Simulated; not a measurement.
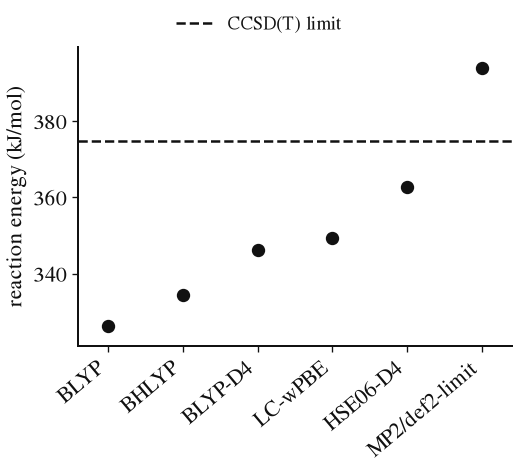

Electronic reaction energy of BSiH₅SO₂ (OB(O)S[SiH3]) → BH₂SO₂ (OB(O)[S]) [doublet] + SiH₃ ([SiH3]) [doublet] (SMILES in brackets) at several levels (functionals in def2-TZVPP unless a basis is named), isolated molecules at PBE0-D4 triple-zeta geometries, minima by their frequencies, no zero-point or thermal terms. The line is frozen-core CCSD(T) at the basis limit (MP2 extrapolated from triple and quadruple zeta, plus CCSD(T) less MP2 in a smaller set). No dispersion term is added to BLYP, BHLYP and LC-wPBE. The limit lies 17.2 kJ/mol from CCSD(T)/def2-TZVPP, so the line itself is uncertain by a part of that.

> What do zero-point energy and temperature add?

Zero-point change −15.7 kJ/mol; at 298.15 K and 1 bar the CCSD(T) limit plus thermal terms gives an enthalpy of reaction of 362.8 and a free energy of 314.6 kJ/mol (harmonic PBE0-D4 modes, ideal gas).

> What range do the values span, the line included?

From 326.3 kJ/mol (BLYP) to 393.9 kJ/mol (MP2/def2-limit).

Known limits of this run: one conformer of each flexible molecule.
